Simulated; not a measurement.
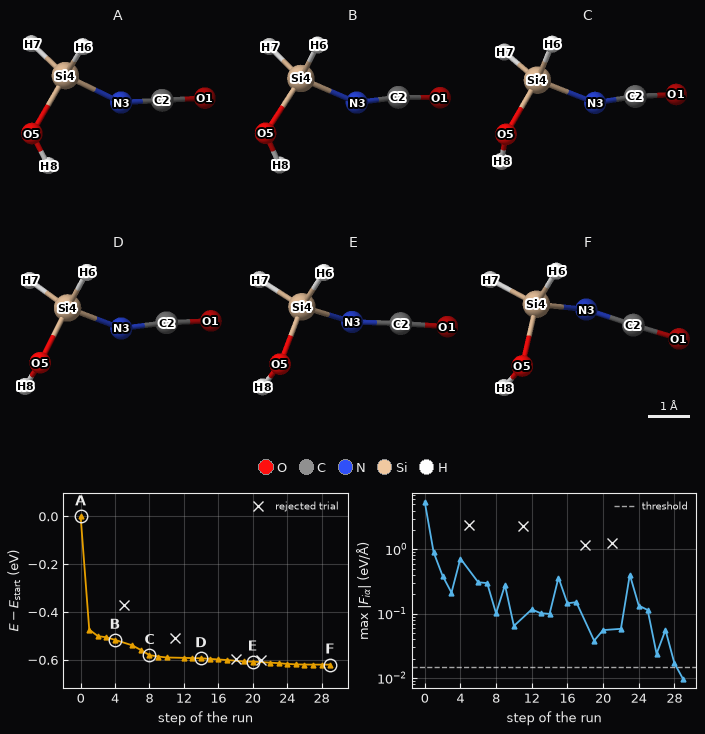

Frames of a relaxation of CH$_{3}$NO$_{2}$Si, marked on the history of the run. Style: ball-and-stick. Shown at a tilt.

The run was meant to prepare an end point of a later path (torsion) calculation, from a guessed geometry; whether the relaxed structure still is that end point isn't judged here.

Computed with RKS CAM-B3LYP-D4/STO-3G. Settings: no spin polarisation; force threshold 0.015 eV/Å; at most 40 steps.

### Describe the path.

The energy falls by 0.619 eV in 25 accepted moves (29 points after the start). Largest force component: 5.5 eV/Å at the start, 0.0095 eV/Å at the end. The line search rejected the trial steps at points 5, 11, 18, 21 of the run, counted from 0. The largest move after the best rigid fit is that of N3, 0.65 Å. By element the largest moves are N 0.65 Å, O 0.55 Å, H 0.45 Å, C 0.06 Å, Si 0.05 Å. Some distances before and after: O5–H8 0.930 → 1.016 Å, Si4–H6 1.492 → 1.440 Å, C2–N3 1.187 → 1.233 Å, N3–Si4 1.717 → 1.742 Å. Among the angles between lasting bonds that change: C2–N3–Si4 154.7° → 142.2°, N3–Si4–O5 101.4° → 110.9°, Si4–O5–H8 114.0° → 105.6°. Among other motions, groups turn about N3–Si4 by about 125°, Si4–O5 by about 65°. Cost: 62 s on 1 thread of Arm Neoverse V2, with other jobs on the host, peak memory 0.16 GiB. From step 0 to 4: O and H atoms move most (0.15 Å), energy −0.516 eV. From step 4 to 8: H8 moves most (0.34 Å), energy −0.064 eV. From step 8 to 14: N3 moves most (0.23 Å), energy −0.013 eV. From step 14 to 20: N3 moves most (0.26 Å), energy −0.014 eV. From step 20 to 29: O1 moves most (0.32 Å), energy −0.013 eV.

Limits of the set-up: STO-3G is a minimal basis, so the numbers are rough.
